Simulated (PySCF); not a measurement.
# C₆H₉Al (SMILES C=CC#[C][AlH][CH2]C): what the fields show

```yaml
atoms:
  - { symbol: C, position_ang: [4.4529, 0.2420, 0.1443] }
  - { symbol: C, position_ang: [3.5909, -0.7627, 0.2717] }
  - { symbol: C, position_ang: [2.2045, -0.5795, 0.4529] }
  - { symbol: C, position_ang: [1.0005, -0.4359, 0.6058] }
  - { symbol: Al, position_ang: [-0.9012, -0.1889, 0.9075] }
  - { symbol: C, position_ang: [-2.3227, 0.2839, -0.4270] }
  - { symbol: C, position_ang: [-3.6577, 0.3595, 0.3391] }
  - { symbol: H, position_ang: [5.5068, 0.0681, 0.0080] }
  - { symbol: H, position_ang: [4.1288, 1.2693, 0.1720] }
  - { symbol: H, position_ang: [3.9263, -1.7935, 0.2409] }
  - { symbol: H, position_ang: [-1.4049, -0.3755, 2.3615] }
  - { symbol: H, position_ang: [-2.1462, 1.2426, -0.9366] }
  - { symbol: H, position_ang: [-2.4172, -0.4492, -1.2415] }
  - { symbol: H, position_ang: [-3.8714, -0.5929, 0.8282] }
  - { symbol: H, position_ang: [-3.6069, 1.1210, 1.1193] }
  - { symbol: H, position_ang: [-4.4900, 0.6006, -0.3225] }
```

Geometry: GFN2-xTB.

Method: PBE0/pcSseg-1, SCF density, gas phase, non-relativistic in PySCF.

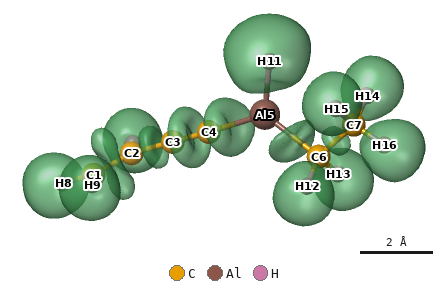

Figure 1. Isosurface of the ELF at 0.8 (green), seen at a tilt. Core shells and regions of very low density are left out.

Q: Where are the electrons localised?

A: At this value the surface marks out one region between bonded Al–C atoms (shared pairs), four regions between bonded C–C atoms (shared pairs), nine regions around hydrogen nuclei and one lobe of the valence shell of C pointing towards Al (polar bonds). Along the contacts the grid gives the following. C–C (1.22 Å): the ELF peaks at about 0.85 between the atoms: a multiple bond. C–Al (1.94 Å): the ELF peaks at about 0.95 between the atoms, as expected for a shared but strongly polarised pair.

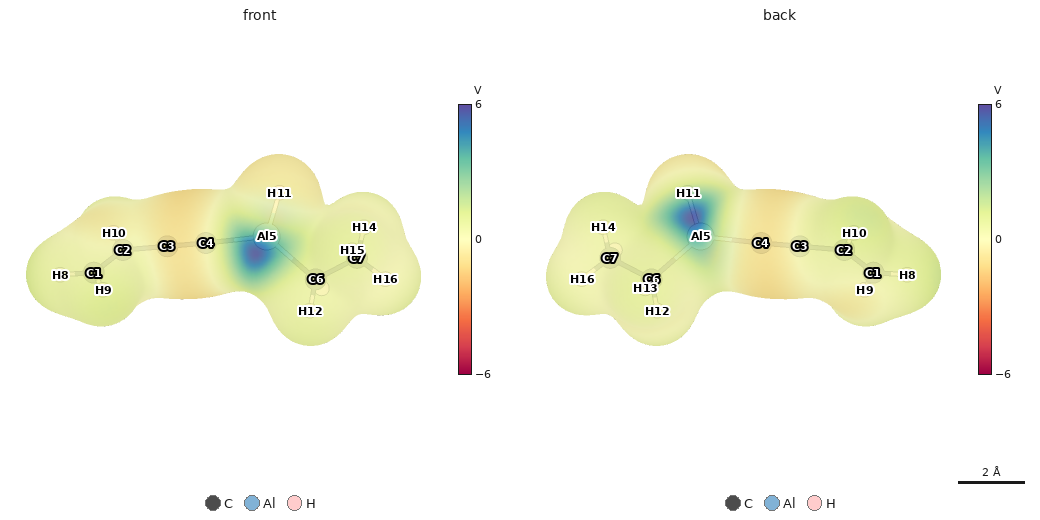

Figure 2. The electrostatic potential painted on the density surface at 0.004 e/bohr³, seen from the front and from behind; the colour scale runs from red (negative) to blue (positive).

Q: Describe the electrostatic potential map.

A: The most negative region (about −1.0 V, or −23 kcal/mol for a unit charge) lies over C3 and C4, the most positive (about +5.4 V, or +125 kcal/mol for a unit charge) over Al5.

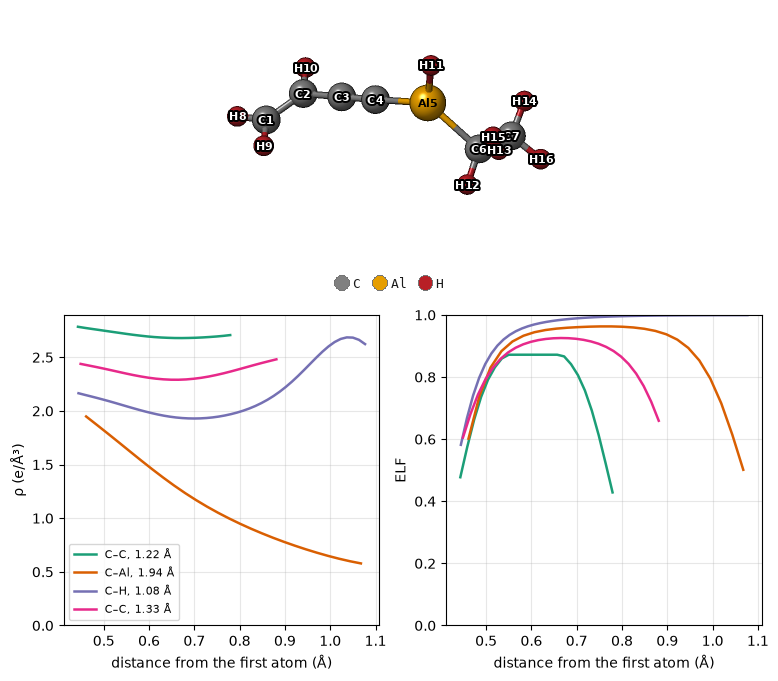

Figure 3. Total electron density and electron localisation function along straight lines between neighbouring atoms. The curves leave out the atomic cores. The structure is drawn too.

Q: What kind of bonding do the profiles show?

A: C–C (1.22 Å): ρ at the midpoint is about 2.7 e/Å³; the ELF peaks at about 0.85 between the atoms (a multiple bond).
C–Al (1.94 Å): ρ at the midpoint is about 0.68 e/Å³; the ELF peaks at about 0.95 between the atoms: a shared but strongly polarised pair.
C–H (1.08 Å): the density is about 2.1 e/Å³ at the midpoint; the ELF climbs to about 1 towards the hydrogen, as it does in any bond to H (a covalent bond by its length).
C–C (1.33 Å): ρ at the midpoint is about 2.3 e/Å³; the ELF peaks at about 0.95 between the atoms: a short, multiple covalent bond.

The PBE0/pcSseg-1 NMR shielding run behind this (16 atoms in its input) needed 31 s of wall time on one thread of Arm Neoverse V1, with a peak memory of 0.76 GiB. The host was shared with other jobs.
